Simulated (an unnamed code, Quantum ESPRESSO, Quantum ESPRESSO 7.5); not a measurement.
# Work function of Nb(100), 5 layers, one monolayer of O on bridge sites

How much energy does it take to lift an electron out of Nb(100), 5 layers, one monolayer of O on bridge sites, and how far do the settings matter?

Program: Quantum ESPRESSO 7.5. Level of theory: plane-wave DFT, PBE, GBRV ultrasoft pseudopotentials (geometry and cross-check by the unnamed code with PAW datasets; geometry under PBE). Results are calculated unless marked as measured.

### Step 1. Starting point

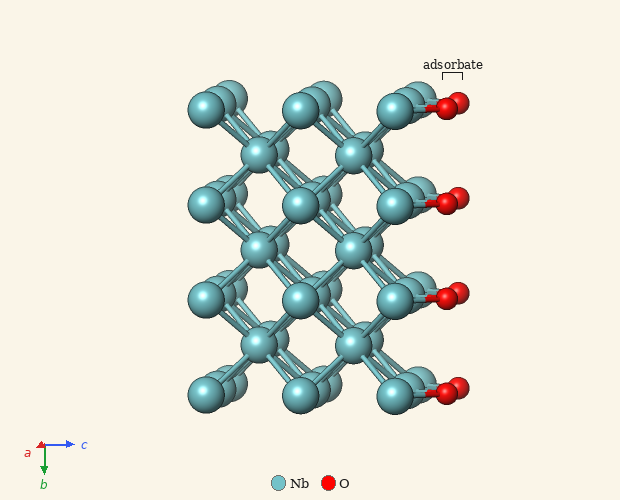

The cell as given, from the side, with the c axis across the page (niobium teal, oxygen red). 2×3×1 cells are drawn. Some periodic images of atoms are drawn too.

The cell holds 6 atoms: 5 Nb and 1 O. Its edges and angles: a = 3.300 Å, b = 3.300 Å, c = 25.600 Å, α = 90.0°, β = 90.0°, γ = 90.0°. It derives from Nb. Vacuum lies along c.

This run has no spin polarisation although its electron count is odd. A spin-polarised state was not tried and may lie lower.

### Step 2. Geometry from the unnamed code

A relaxation in the unnamed code fixes the structure of this slab for the runs on it.

Input file input.yaml:

```yaml
crystal:
  lattice:
    - [3.3, 0.0, 0.0]
    - [0.0, 3.3, 0.0]
    - [0.0, 0.0, 25.6]
  atoms:
    - { symbol: Nb, position: [0.0, 0.0, 0.32421875] }
    - { symbol: Nb, position: [0.5, 0.5, 0.388671875] }
    - { symbol: Nb, position: [0.0, 0.0, 0.453125] }
    - { symbol: Nb, position: [0.5, 0.5, 0.517578125] }
    - { symbol: Nb, position: [0.0, 0.0, 0.58203125] }
    - { symbol: O, position: [0.5, 0.0, 0.6446227358] }
kpoints:
  mp_grid: { grid: [8, 8, 1] }
hamiltonian:
  xc: pbe
scf:
  occupations: { method: fermi_dirac, width: 0.1 }
  convergence: { dr2_threshold: 1.0e-08 }
efield:
  axis: 3
  dipole_correction: true
  ramp_position: 0.97
  ramp_width: 0.04
relax:
  f_tol: 0.01
  constraints: [{ sites: [0, 1, 2] }]
output:
  write_potential: true
  write_density: true
  volumetric_format: npy
```

Started as:

```sh
> dft run input.yaml --threads 4 --pin off --max-ram 8192MiB --backend cpu --events-out ev --progress --plain --runs-dir out
```

Numbers of over 12 decimals in the logs are rounded to 6 here.

The program printed:

```text
Engine: dft, aarch64-unknown-linux-gnu
Pseudopotentials: kind: paw
Pseudopotential: Nb, paw, valence charge 13, recommended cutoff 420 eV (normal), Nb.paw
Pseudopotential: O, paw, valence charge 6, recommended cutoff 420 eV (normal), O.paw
Functional definition: PBE
  parameter kappa = 0.804
  parameter beta = 0.066725
  exchange = pbe_x(kappa = kappa, mu = beta*pi^2/3)
  correlation = pbe_c(beta = beta)
Crystal: 6 atoms, lattice volume = 278.784 Å³
Basis set: ecut = 420 eV, 5549 PW (Γ), exchange–correlation on 48×48×360 points (8 copies of the dense FFT grid, shifted against one another)
Bands: 43, of which v1, the nominal top of the filled ones, is band 36 counted from 1 (35 counted from 0)
Symmetry: 4 space group operations
Space group: Pmm2 (ITA 25), of the structure as read, at distance tolerance 6.5e-5 Å
k-points: 25 of 64
Non-local potential: Nb, projectors of the file, l = 0: 3, l = 1: 2, l = 2: 2, l = 3: 1
Non-local potential: O, projectors of the file, l = 0: 2, l = 1: 2, l = 2: 1
PAW form: soft (Blöchl's): semilocal exchange-correlation on the pseudo side does not see the compensation charge
PAW one-centre angular grid: Nb, 590 points (default); XC on 64 Gauss nodes
PAW one-centre angular grid: O, 110 points (default); XC on 64 Gauss nodes
Initial density: superposition of atomic densities (neutral atoms: chi_scale 0, normalization atom), corrected by the library's trained network
Initial wavefunctions: pseudopotential atomic-orbital guess
Functional: x = pbe(κ = 0.804, μ = 0.219515), c = pbe(β = 0.066725)
SCF iter   1: F=—  HF=-23325.408011 eV  |F-HF|=—  |Δ(HF+E_count)|=         —  Δρ=9.50e-3  dr2=5.06e0  ethr=1.77e-3  p=-0.235 e·Å  D=-1.53e-1 V/Å  ΔV_dip=3.91 eV  dr2_dipole=1.94e0  V_vac-E_F(+/−)=8.00/4.10 eV  ⟨swp⟩=9.0  Hψ=5428  notcnv=0
efield: sawtooth ramp at fractional position 0.9700 (set: `efield.ramp_position`, or a place that a band, a saddle search or an elastic batch's reference lends), width 0.0400; the density the first Hamiltonian is built on has a dipole p = -0.235 e·Å; the dipole correction subtracts the counter field D = -1.53e-1 V/Å, which shifts the + side's vacuum level by +3.91 eV against the − side's; the planar-averaged density in the ramp window peaks in size at 2.1e-5 e/Å³
preconditioner: auto → LDOS  [metal: Δε(μ)=0.028 eV  Ē_g=4.127 eV  σ=0.100 eV  W_gap=0.07  n_scr=52 (ndim 8)  ℏωp=12.4 eV  f_vac=0.564  D(μ)=6.97/eV (n_scr^D=44)  β→1.0]
SCF iter   2: F=—  HF=-23325.328702 eV  |F-HF|=—  |Δ(HF+E_count)|=   7.93e-2  Δρ=4.48e-3  dr2=5.84e-1  ethr=1.77e-3  p=-0.277 e·Å  D=-1.80e-1 V/Å  ΔV_dip=4.61 eV  dr2_dipole=1.87e-1  V_vac-E_F(+/−)=8.15/3.54 eV  ⟨swp⟩=2.4  Hψ=1400  notcnv=0
SCF iter   3: F=—  HF=-23325.313388 eV  |F-HF|=—  |Δ(HF+E_count)|=   1.53e-2  Δρ=7.12e-4  dr2=1.84e-2  ethr=8.23e-4  p=-0.266 e·Å  D=-1.72e-1 V/Å  ΔV_dip=4.41 eV  dr2_dipole=5.76e-3  V_vac-E_F(+/−)=8.13/3.71 eV  ⟨swp⟩=2.0  Hψ=1156  notcnv=0
SCF iter   4: F=—  HF=-23325.314535 eV  |F-HF|=—  |Δ(HF+E_count)|=   1.15e-3  Δρ=2.97e-4  dr2=5.68e-4  ethr=2.59e-5  p=-0.267 e·Å  D=-1.73e-1 V/Å  ΔV_dip=4.43 eV  dr2_dipole=4.38e-9  V_vac-E_F(+/−)=8.13/3.70 eV  ⟨swp⟩=1.9  Hψ=1230  notcnv=0
SCF iter   5: F=—  HF=-23325.314543 eV  |F-HF|=—  |Δ(HF+E_count)|=   8.35e-6  Δρ=8.97e-5  dr2=9.98e-5  ethr=8.00e-7  p=-0.266 e·Å  D=-1.73e-1 V/Å  ΔV_dip=4.43 eV  dr2_dipole=3.56e-5  V_vac-E_F(+/−)=8.13/3.70 eV  ⟨swp⟩=2.7  Hψ=1596  notcnv=0
SCF iter   6: F=—  HF=-23325.314494 eV  |F-HF|=—  |Δ(HF+E_count)|=   4.87e-5  Δρ=4.73e-5  dr2=2.85e-5  ethr=1.41e-7  p=-0.266 e·Å  D=-1.73e-1 V/Å  ΔV_dip=4.42 eV  dr2_dipole=2.31e-6  V_vac-E_F(+/−)=8.13/3.71 eV  ⟨swp⟩=2.2  Hψ=1473  notcnv=0
SCF iter   7: F=—  HF=-23325.314497 eV  |F-HF|=—  |Δ(HF+E_count)|=   2.60e-6  Δρ=1.15e-5  dr2=1.50e-6  ethr=4.02e-8  p=-0.266 e·Å  D=-1.72e-1 V/Å  ΔV_dip=4.42 eV  dr2_dipole=2.15e-8  V_vac-E_F(+/−)=8.13/3.72 eV  ⟨swp⟩=2.0  Hψ=1381  notcnv=0
SCF iter   8: F=—  HF=-23325.314590 eV  |F-HF|=—  |Δ(HF+E_count)|=   9.35e-5  Δρ=5.36e-6  dr2=2.16e-7  ethr=2.12e-9  p=-0.266 e·Å  D=-1.72e-1 V/Å  ΔV_dip=4.41 eV  dr2_dipole=5.94e-8  V_vac-E_F(+/−)=8.13/3.72 eV  ⟨swp⟩=3.0  Hψ=2068  notcnv=0
SCF iter   9: F=—  HF=-23325.314590 eV  |F-HF|=—  |Δ(HF+E_count)|=   3.03e-8  Δρ=1.70e-6  dr2=2.01e-8  ethr=3.05e-10  p=-0.265 e·Å  D=-1.72e-1 V/Å  ΔV_dip=4.41 eV  dr2_dipole=6.67e-11  V_vac-E_F(+/−)=8.13/3.72 eV  ⟨swp⟩=2.5  Hψ=1985  notcnv=0
SCF iter  10: F=-23325.314590 eV  HF=-23325.314590 eV  |F-HF|=5.05e-9  |Δ(HF+E_count)|=   3.50e-8  Δρ=6.30e-7  dr2=2.11e-9  ethr=1.41e-11  p=-0.265 e·Å  D=-1.72e-1 V/Å  ΔV_dip=4.41 eV  dr2_dipole=1.94e-11  V_vac-E_F(+/−)=8.13/3.72 eV  ⟨swp⟩=10.5  Hψ=7980  notcnv=0
SCF 1 converged in 10 iterations: F = -23325.314590 eV  dr2 = 2.11e-9
  greatest PAW one-centre occupation: 0.998 electrons in one spin orbital (limit 2), on the Nb atom at site 1 (counted from 0), in its partial waves of l = 0
relax step   1: F+E_penalty+E_count = -23325.31459039 eV  Δ(F+E_penalty+E_count) = +0.000e0 eV  max|allowed force component| = 5.204e0 eV/Å  Δτ_max = 0.0000 Å  (10 SCF iters, accepted)
Initial density: handed on by an earlier stage of this run
Initial wavefunctions: those handed on with the density
SCF iter   1: F=—  HF=-23327.109607 eV  |F-HF|=—  |Δ(HF+E_count)|=         —  Δρ=1.55e-2  dr2=1.04e1  ethr=3.10e-3  p=-0.265 e·Å  D=-1.72e-1 V/Å  ΔV_dip=4.41 eV  dr2_dipole=4.64e0  V_vac-E_F(+/−)=7.98/3.56 eV  ⟨swp⟩=6.4  Hψ=3430  notcnv=0
efield: sawtooth ramp at fractional position 0.9700 (set: `efield.ramp_position`, or a place that a band, a saddle search or an elastic batch's reference lends), width 0.0400; the density the first Hamiltonian is built on has a dipole p = -0.265 e·Å; the dipole correction subtracts the counter field D = -1.72e-1 V/Å, which shifts the + side's vacuum level by +4.41 eV against the − side's; the planar-averaged density in the ramp window peaks in size at 1.4e-6 e/Å³
preconditioner: auto → LDOS  [metal: Δε(μ)=0.007 eV  Ē_g=4.448 eV  σ=0.100 eV  W_gap=0.02  n_scr=52 (ndim 8)  ℏωp=12.4 eV  f_vac=0.564  D(μ)=8.35/eV (n_scr^D=62)  β→1.0]
SCF iter   2: F=—  HF=-23326.910170 eV  |F-HF|=—  |Δ(HF+E_count)|=   1.99e-1  Δρ=9.15e-3  dr2=6.12e-1  ethr=3.10e-3  p=-0.132 e·Å  D=-8.56e-2 V/Å  ΔV_dip=2.19 eV  dr2_dipole=8.67e-2  V_vac-E_F(+/−)=5.93/3.74 eV  ⟨swp⟩=2.8  Hψ=1882  notcnv=0
SCF iter   3: F=—  HF=-23326.867389 eV  |F-HF|=—  |Δ(HF+E_count)|=   4.28e-2  Δρ=2.41e-3  dr2=1.94e-2  ethr=8.62e-4  p=-0.160 e·Å  D=-1.04e-1 V/Å  ΔV_dip=2.66 eV  dr2_dipole=1.36e-3  V_vac-E_F(+/−)=6.39/3.72 eV  ⟨swp⟩=3.1  Hψ=1992  notcnv=0
[...]
SCF iter   7: F=—  HF=-23327.143194 eV  |F-HF|=—  |Δ(HF+E_count)|=   5.94e-5  Δρ=1.13e-5  dr2=6.43e-7  ethr=7.69e-9  p=-0.061 e·Å  D=-3.97e-2 V/Å  ΔV_dip=1.02 eV  dr2_dipole=1.26e-8  V_vac-E_F(+/−)=4.73/3.72 eV  ⟨swp⟩=2.6  Hψ=2104  notcnv=0
SCF iter   8: F=—  HF=-23327.143194 eV  |F-HF|=—  |Δ(HF+E_count)|=   7.32e-7  Δρ=3.43e-6  dr2=6.86e-8  ethr=9.06e-10  p=-0.061 e·Å  D=-3.97e-2 V/Å  ΔV_dip=1.02 eV  dr2_dipole=9.07e-9  V_vac-E_F(+/−)=4.73/3.72 eV  ⟨swp⟩=2.2  Hψ=1754  notcnv=0
SCF iter   9: F=—  HF=-23327.143194 eV  |F-HF|=—  |Δ(HF+E_count)|=   9.64e-8  Δρ=1.28e-6  dr2=1.21e-8  ethr=1.41e-11  p=-0.061 e·Å  D=-3.97e-2 V/Å  ΔV_dip=1.02 eV  dr2_dipole=1.59e-9  V_vac-E_F(+/−)=4.73/3.72 eV  ⟨swp⟩=10.8  Hψ=8112  notcnv=0
SCF iter  10: F=-23327.143194 eV  HF=-23327.143194 eV  |F-HF|=5.49e-9  |Δ(HF+E_count)|=   2.02e-8  Δρ=4.94e-7  dr2=1.41e-9  ethr=1.41e-11  p=-0.061 e·Å  D=-3.97e-2 V/Å  ΔV_dip=1.02 eV  dr2_dipole=1.50e-10  V_vac-E_F(+/−)=4.73/3.72 eV  ⟨swp⟩=9.5  Hψ=7191  notcnv=0
SCF 3 converged in 10 iterations: F = -23327.143194 eV  dr2 = 1.41e-9
relax step   3: F+E_penalty+E_count = -23327.14319437 eV  Δ(F+E_penalty+E_count) = -2.798e-1 eV  max|allowed force component| = 8.483e-1 eV/Å  Δτ_max = 0.1949 Å  (10 SCF iters, accepted)
[...]
relax step   4: F+E_penalty+E_count = -23327.14689763 eV  Δ(F+E_penalty+E_count) = -3.703e-3 eV  max|allowed force component| = 2.615e-1 eV/Å  Δτ_max = 0.1866 Å  (9 SCF iters, accepted)
[...]
relax step   5: F+E_penalty+E_count = -23327.16536554 eV  Δ(F+E_penalty+E_count) = -1.847e-2 eV  max|allowed force component| = 3.683e-2 eV/Å  Δτ_max = 0.1024 Å  (8 SCF iters, accepted)
SCF iter   1: F=—  HF=-23327.165901 eV  |F-HF|=—  |Δ(HF+E_count)|=         —  Δρ=8.02e-4  dr2=6.70e-3  ethr=1.03e-4  p=-0.078 e·Å  D=-5.05e-2 V/Å  ΔV_dip=1.29 eV  dr2_dipole=1.16e-3  V_vac-E_F(+/−)=5.00/3.71 eV  ⟨swp⟩=2.3  Hψ=2048  notcnv=0
efield: sawtooth ramp at fractional position 0.9700 (set: `efield.ramp_position`, or a place that a band, a saddle search or an elastic batch's reference lends), width 0.0400; the density the first Hamiltonian is built on has a dipole p = -0.078 e·Å; the dipole correction subtracts the counter field D = -5.05e-2 V/Å, which shifts the + side's vacuum level by +1.29 eV against the − side's; the planar-averaged density in the ramp window peaks in size at 1.4e-6 e/Å³
preconditioner: auto → LDOS  [metal: Δε(μ)=0.004 eV  Ē_g=3.717 eV  σ=0.100 eV  W_gap=0.01  n_scr=52 (ndim 8)  ℏωp=12.0 eV  f_vac=0.573  D(μ)=8.12/eV (n_scr^D=62)  β→1.0]
SCF iter   2: F=—  HF=-23327.165623 eV  |F-HF|=—  |Δ(HF+E_count)|=   2.78e-4  Δρ=3.18e-4  dr2=9.91e-4  ethr=9.43e-6  p=-0.078 e·Å  D=-5.04e-2 V/Å  ΔV_dip=1.29 eV  dr2_dipole=1.96e-4  V_vac-E_F(+/−)=5.01/3.72 eV  ⟨swp⟩=2.0  Hψ=1402  notcnv=0
SCF iter   3: F=—  HF=-23327.165553 eV  |F-HF|=—  |Δ(HF+E_count)|=   6.91e-5  Δρ=1.07e-4  dr2=4.91e-5  ethr=1.40e-6  p=-0.077 e·Å  D=-5.03e-2 V/Å  ΔV_dip=1.29 eV  dr2_dipole=1.52e-6  V_vac-E_F(+/−)=5.00/3.72 eV  ⟨swp⟩=2.0  Hψ=1850  notcnv=0
SCF iter   4: F=—  HF=-23327.165494 eV  |F-HF|=—  |Δ(HF+E_count)|=   5.92e-5  Δρ=4.62e-5  dr2=1.49e-5  ethr=6.92e-8  p=-0.077 e·Å  D=-5.03e-2 V/Å  ΔV_dip=1.29 eV  dr2_dipole=1.47e-6  V_vac-E_F(+/−)=5.00/3.72 eV  ⟨swp⟩=2.9  Hψ=1951  notcnv=0
SCF iter   5: F=—  HF=-23327.165495 eV  |F-HF|=—  |Δ(HF+E_count)|=   4.40e-7  Δρ=7.81e-6  dr2=2.37e-7  ethr=2.10e-8  p=-0.077 e·Å  D=-5.03e-2 V/Å  ΔV_dip=1.29 eV  dr2_dipole=1.37e-8  V_vac-E_F(+/−)=5.00/3.72 eV  ⟨swp⟩=2.0  Hψ=1814  notcnv=0
SCF iter   6: F=—  HF=-23327.165587 eV  |F-HF|=—  |Δ(HF+E_count)|=   9.23e-5  Δρ=2.68e-6  dr2=3.02e-8  ethr=3.33e-10  p=-0.077 e·Å  D=-5.03e-2 V/Å  ΔV_dip=1.29 eV  dr2_dipole=1.64e-9  V_vac-E_F(+/−)=5.00/3.72 eV  ⟨swp⟩=3.3  Hψ=2025  notcnv=0
SCF iter   7: F=-23327.165587 eV  HF=-23327.165587 eV  |F-HF|=7.21e-9  |Δ(HF+E_count)|=   6.61e-8  Δρ=8.29e-7  dr2=3.39e-9  ethr=1.41e-11  p=-0.077 e·Å  D=-5.03e-2 V/Å  ΔV_dip=1.29 eV  dr2_dipole=4.40e-10  V_vac-E_F(+/−)=5.00/3.72 eV  ⟨swp⟩=10.0  Hψ=7780  notcnv=0
SCF 6 converged in 7 iterations: F = -23327.165587 eV  dr2 = 3.39e-9
relax step   6: F+E_penalty+E_count = -23327.16558701 eV  Δ(F+E_penalty+E_count) = -2.215e-4 eV  max|allowed force component| = 7.465e-3 eV/Å  Δτ_max = 0.0124 Å  (7 SCF iters, accepted)
NSCF: frozen V_eff on 25 k-points
the band table was solved once a step of the walk had ended and its energy, with any forces and stress, was formed, with the checks that follow a solve (5006 applications of the Hamiltonian). They found nothing against the state; the energy, forces and stress were not computed again (output.eigenvalues in the input reference)
WARN: The output density's exchange-correlation potential varies sharply where the density is thin. Do not read a vacuum level from v_tot or v_xc, or from such a field of the output density. On a cell that repeats whose density bears no net charge and no dipole along the vacuum's axis use v_es (v_loc + v_h of the components); under efield.dipole_correction with no amplitude use v_es + v_field, which holds any externa [...]
SCF converged after 7 iterations
Free energy (F): -23327.165587 eV
Harris-Foulkes:  -23327.165587 eV  (|F-HF|=7.21e-9)
Internal energy: -23326.902224 eV  (E = F + TS)
E sigma→0 (E₀):  -23327.033906 eV
Entropy (-TS):   -0.263363 eV (-43.894 meV/atom)
Fermi energy:    3.305171 eV
Dipole field:    D = -0.050244 V/Å  (p = -0.077408 e·Å, saw-weighted, corrected)
Work function:   Φ+ = 5.0031 eV   Φ− = 3.7169 eV
Levels:          The Fermi level and band energies are counted from a zero that moves with the ramp; work functions are not
--- Per-component energies (eV) ---
  E_band       = -1345.288524
  E_kinetic    = 2139.959081
  E_local      = -78353.156154  (includes V_loc(G=0)·N_el)
  E_nonlocal   = 647.607547
  E_hartree    = 37973.807779
  E_xc         = -946.724853
  E_vxc        = -1152.350987  (∫ρ·V_xc dr)
  E_paw        = -15524.479208  (= ΣΔE_a)
  E_vpaw       = -573.042452  (= ΣTr[D̂ρ^β])
  E_aug_tail   = 0.002439  (compensation charges beyond the density's cutoff)
  E_efield     = 0.001945  (sawtooth field / dipole correction)
  E_vefield    = -1.925480  (∫n·V_field dr)
  E_ewald      = 30736.079199
  E_smearing   = -0.263363  (= −TS)
  E_closure    = 0.000000  (closes the sum)
  Σ components = -23327.165587   (vs F -23327.165587, Δ=0.00e0)
--- Forces (eV/Å), atoms counted from 1 ---
  atom   1  Nb     0.00000000     0.00000000     0.77186983
  atom   2  Nb     0.00000000     0.00000000    -0.68957240
  atom   3  Nb     0.00000000     0.00000000    -0.08887865
  atom   4  Nb     0.00000000     0.00000000     0.00746487
  atom   5  Nb     0.00000000     0.00000000    -0.00076850
  atom   6  O      0.00000000     0.00000000    -0.00013669
  max |Σ_I F_I| component: 2.15e-5 eV/Å
--- Band table (eV; the first three rows and the last of 25) ---
  k-point 0: bands = [... 32 lower, 3.3779, 3.4649, 3.4941, 3.5600, 3.7333, 3.7731, 4.3701, 4.4706, ... 3 higher]
  k-point 1: bands = [... 32 lower, 3.1057, 3.1998, 3.2337, 3.4000, 3.8915, 3.9020, 4.0991, 4.6611, ... 3 higher]
  k-point 2: bands = [... 32 lower, 2.5975, 2.6169, 3.0260, 3.3934, 3.4491, 3.7853, 4.5074, 4.5902, ... 3 higher]
  k-point 24: bands = [... 32 lower, 2.2405, 2.3233, 3.5465, 3.6742, 3.7812, 5.2114, 5.4832, 5.5145, ... 3 higher]
--- Relaxed structure (6 steps of the walk, 6 accepted, 0 SCFs on fresh bases) ---
  F+E_penalty+E_count = -23327.16558701 eV   max|allowed force component| = 7.465e-3 eV/Å
  atoms:
    - { symbol: Nb, position: [0.0, 0.0, 0.32421875] }
    - { symbol: Nb, position: [0.5, 0.5, 0.388672] }
    - { symbol: Nb, position: [0.0, 0.0, 0.453125] }
    - { symbol: Nb, position: [0.5, 0.5, 0.515160] }
    - { symbol: Nb, position: [0.0, 0.0, 0.589490] }
    - { symbol: O, position: [0.5, 0.0, 0.628557] }
```

Run time: 36 s. Hardware: 4 threads of Arm Neoverse V2, shared host; peak memory 0.66 GiB; 2.3 min of CPU time.

Step by step:

```tsv
step	energy less that of the first step (eV)	largest force component (eV/Å)
1	0.0000	5.2045
2	-1.5488	2.5772
3	-1.8286	0.8483
4	-1.8323	0.2615
5	-1.8508	0.0368
6	-1.8510	0.0075
```

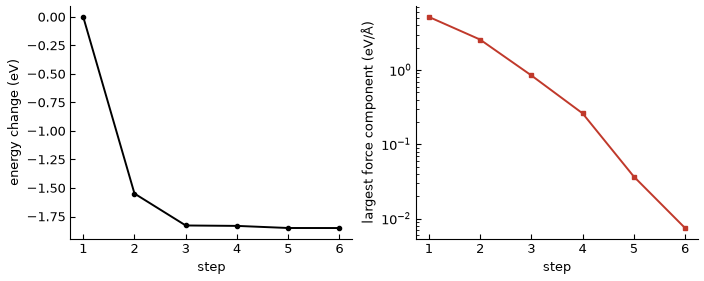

Energy and largest force along the relaxation.

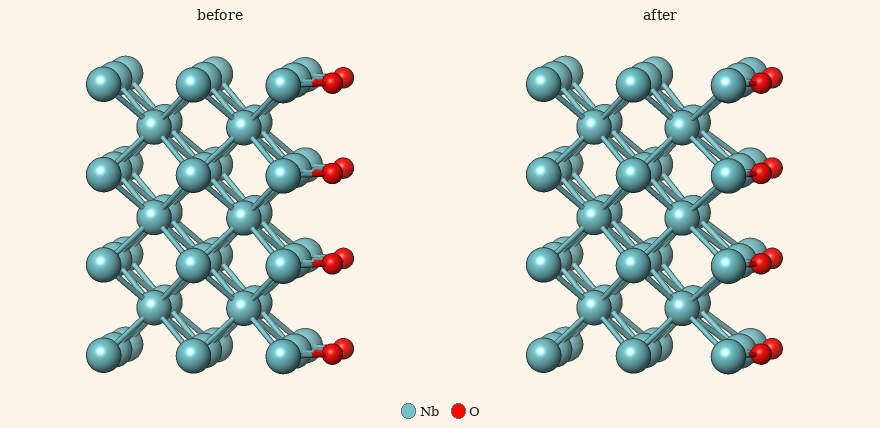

The structure before and after the relaxation, drawn at the same scale.

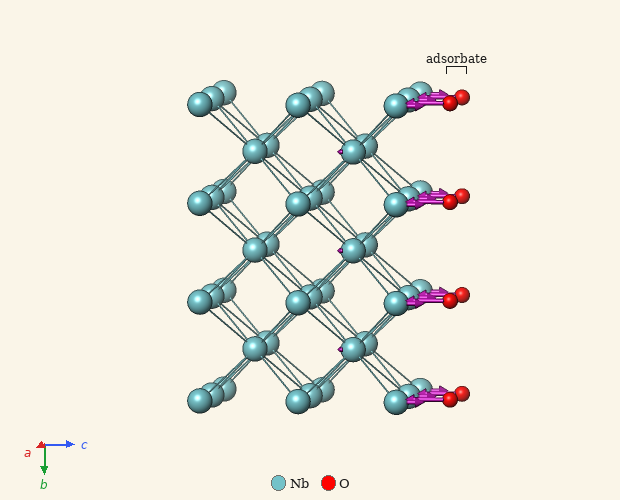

Displacements in the relaxation, exaggerated; the longest in the cell stands for 0.41 Å. 2×3×1 cells are drawn. Some periodic images of atoms are drawn too.

The atoms that moved most (Å):

```tsv
atom	dx	dy	dz	length
O6	0.000	0.000	-0.411	0.411
Nb5	0.000	0.000	0.191	0.191
Nb4	0.000	0.000	-0.062	0.062
```

The relaxed structure:

```xyz
6
Lattice="3.3000 0.0000 0.0000 0.0000 3.3000 0.0000 0.0000 0.0000 25.6000" Properties=species:S:1:pos:R:3
Nb    0.0000    0.0000    8.3000
Nb    1.6500    1.6500    9.9500
Nb    0.0000    0.0000   11.6000
Nb    1.6500    1.6500   13.1881
Nb    0.0000    0.0000   15.0909
O     1.6500    0.0000   16.0910
```

The relaxation lowers the energy by 308 meV an atom. Held were the atoms numbered 1, 2 and 3; the forces quoted are those on the free ones.

This step gave:

```
free energy                     : -23327.1656 eV
energy at zero smearing         : -23327.0339 eV
smearing term TS                : 0.2634 eV
Fermi energy                    : 3.305 eV
symmetry operations             : 4
work function of the upper face : 5.003 eV
work function of the lower face : 3.717 eV
dipole along the normal         : -0.07741 e·Å
```

(Part 1 of 6 ends here.)

[Logs are printed without paths, hosts, clocks, repeated set-up lines and the standing remarks that a program may print on its own settings, such as how far it seeks lower states.]

[Hosts, paths, dates, database ids (printed as entryN), source tags and the programs' standing remarks are cut or masked in the printed files.]

[Maps of the electrostatic potential energy from the unnamed code leave out the sawtooth potential of an applied field or a dipole correction, so their vacuum need not be flat; planar profiles and work functions include it.]
